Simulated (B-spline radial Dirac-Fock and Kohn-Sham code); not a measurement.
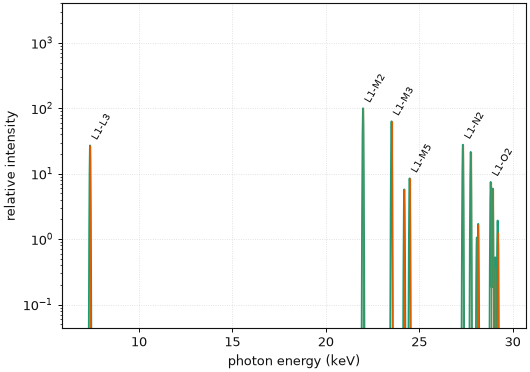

X-ray emission lines that fill an L1 (2s) hole, broadened by a Gaussian of 44 eV full width, on a logarithmic intensity axis. Species: No²⁺ in the configuration [Rn] 5f14, inside a Watson sphere of charge −2 and radius 2.2 Å that stands in for a crystal. The calculation used independent-particle rates on relativistic LDA orbitals of the hole state (multipoles to L = 3), energies from Dirac–Fock ΔSCF (a B-spline radial code). Widths ruled by Coster–Kronig decay come out up to twice the measured ones in this model.

**What multipole carries the L1-M5 line?**

E2; it is forbidden as an electric dipole and holds 3.1 % of the emission.
